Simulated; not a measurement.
# Calculations on Si₂H₆ and related structures

### Relaxation

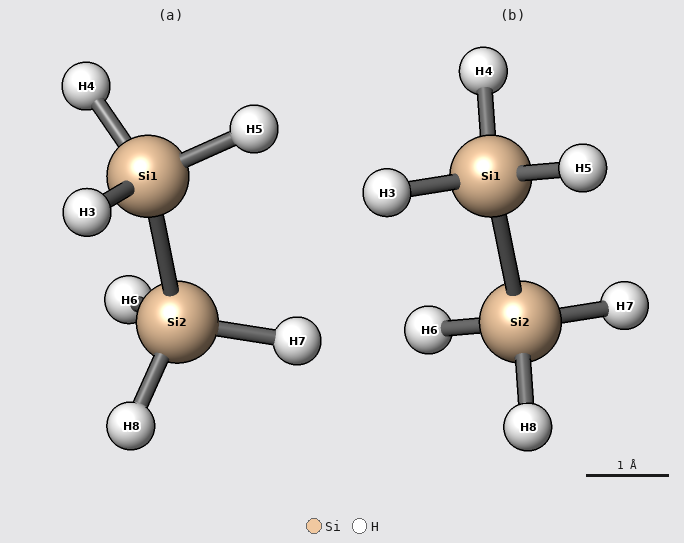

The structure of Si₂H₆ before (left) and after (right) a relaxation, at one scale.

A ball-and-stick model, seen from a free direction.

Theory: RKS PBE0-D4/def2-TZVP. (force threshold 0.005 eV/Å; at most 200 steps)

Q: What changed between the two?

A: After 17 accepted moves (18 points after the start) the energy has fallen by 4.82 kJ/mol. Largest force component: 0.33 eV/Å at the start, 0.003 eV/Å at the end. The line search rejected the trial step at point 9 of the run, counted from 0. The forces were under the threshold at step 3 (counted from 0), but the run went on from there. The largest moves after the best rigid fit, 0.73 Å, are those of H3 and H6. Largest moves by element: H 0.73 Å, Si 0.01 Å. Among other motions, groups turn about Si1–Si2 by about 60°. Cost: 14 s on 4 threads of Arm Neoverse V2, on a shared host.

### Relaxation

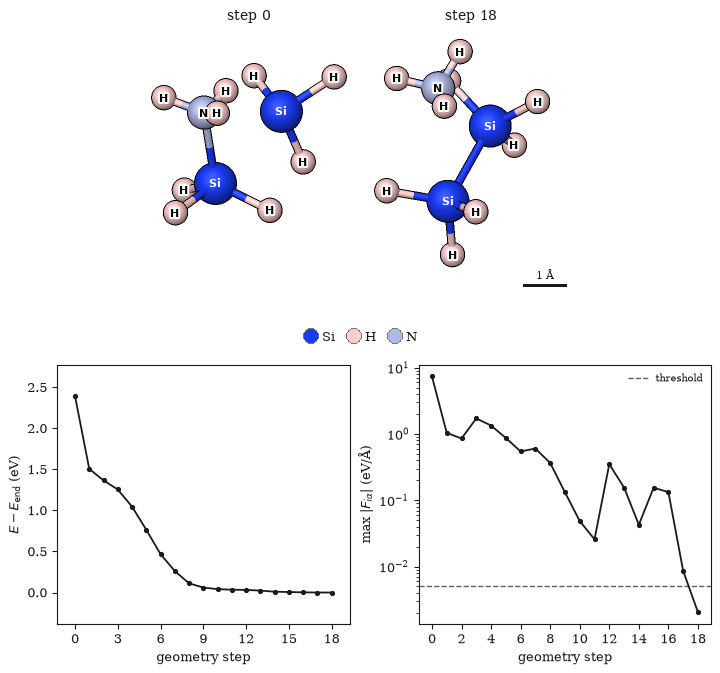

First and last geometry of a relaxation of Si2NH9 (started from a transition state, displaced along its imaginary mode), with the history of the run. The picture is a ball-and-stick view, seen from a free direction.

Computed with an electronic-structure code, RKS PBE0-D4/def2-TZVP. Settings: force threshold 0.005 eV/Å; at most 200 steps.

Q: What do the curves and the structures tell?

A: It converged. The energy falls by 2.392 eV in 18 geometry steps. The largest force component goes from 7.4 to 0.002 eV/Å. The atom that moves furthest after the best rigid fit is an H atom (1.88 Å). By element the largest moves are H 1.88 Å, Si 0.71 Å, N 0.65 Å. Some distances before and after: N–Si 1.949 → 3.110 Å, Si–Si 2.824 → 2.337 Å, H–N 0.869 → 1.013 Å, H–Si 1.547 → 1.488 Å. New bonds form, among them: Si–Si (2.82 → 2.34 Å). Bonds break, among them: N–Si (1.95 → 3.11 Å). Bond angles that change, for instance: H–Si–H 124.7° → 107.0°, H–Si–H 101.2° → 109.1°, H–Si–H 102.0° → 109.0°.

### Reaction

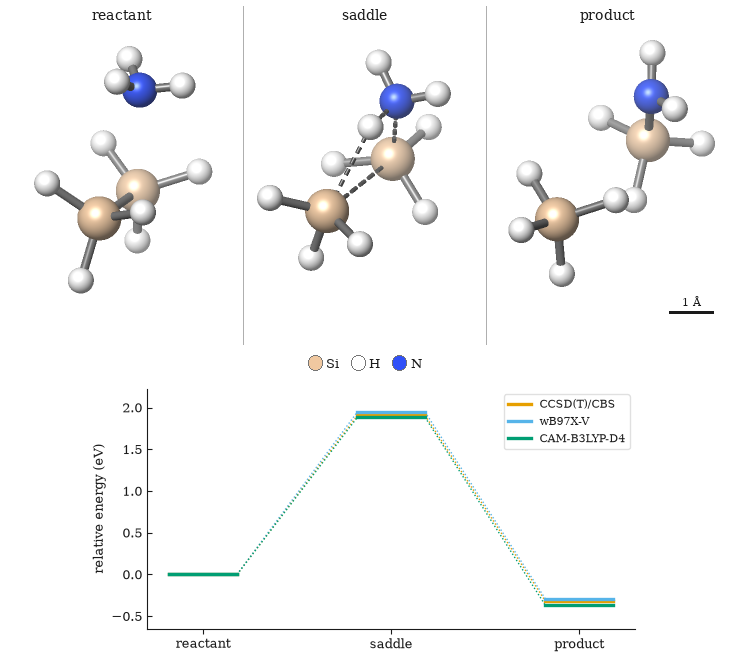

A reaction step of Si2NH9, with its energy diagram. Style: ball-and-stick. Shown from a free direction. Dashed sticks mark bonds that form or break.

Stationary points at PBE0-D4/def2-TZVP, single-point energies with CCSD(T)/CBS, wB97X-V, CAM-B3LYP-D4 (def2-TZVPP where no basis is named). The energies are electronic, without zero-point or thermal terms, and both ends are the relaxed geometries reached downhill from the saddle, with any fragments still in contact. CCSD(T)/CBS stands for a frozen-core estimate: MP2 correlation extrapolated from def2-TZVPP and def2-QZVPP, CCSD(T) minus MP2 from the smaller set.

Q: Describe the step and its energetics.

A: Counted by bonded pieces, the reactant holds NH₃ + Si₂H₆ and the product holds SiH₄ + SiH₅N. From the reactant over the saddle to the product, bonds form: N–Si (3.11 → 1.87 → 1.72 Å), H–Si (3.29 → 2.20 → 1.48 Å). Bonds break: Si–Si (2.34 → 3.03 → 4.13 Å), H–N (1.01 → 1.10 → 3.43 Å). The saddle has one imaginary mode, 343i cm⁻¹. The end the product keeps a soft imaginary mode of 24i cm⁻¹, so it isn't quite a minimum. With CCSD(T)/CBS the barrier is 1.91 eV from the reactant and 2.23 eV from the product, and the product lies 0.32 eV below the reactant.

```csv
level,barrier from the reactant (eV),barrier from the product (eV),the product less the reactant (eV)
CCSD(T)/CBS,1.91,2.23,−0.32
wB97X-V,1.95,2.24,−0.29
CAM-B3LYP-D4,1.88,2.25,−0.37
```

Limits of the set-up: the start holds two separate molecules, 2.9 Å apart at their closest, whose relative position is a soft coordinate.
